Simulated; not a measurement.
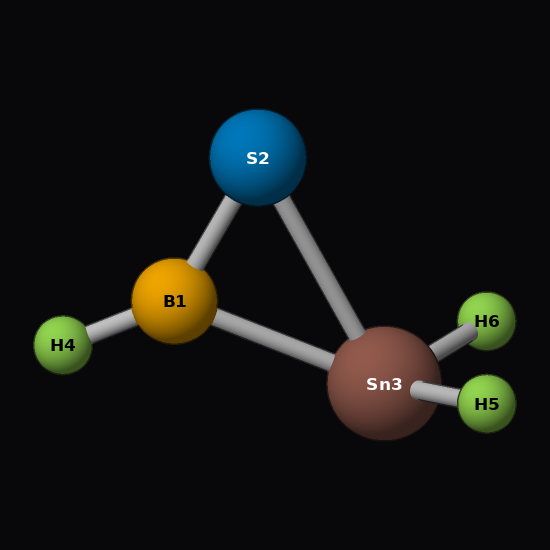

The questions are on Mulliken charges. Computed geometry: PBE-D4/def2-SVP optimisation. No frequency run is at hand to confirm it as a minimum. Level of theory: RKS PBE-D4/def2-SVP, core potentials on Sn.

Give the Mulliken charges atom by atom.

```csv
atom,value (e)
B1,−0.04
S2,−0.10
Sn3,0.19
H4,0.05
H5,−0.05
H6,−0.05
```

Mulliken values depend strongly on the basis set and can even reverse the polarity of a bond.

The run behind this (6 atoms in its input) took 10 s of wall time on 2 threads of Arm Neoverse V2. The host was shared, so the time is rough. The program was a development build.
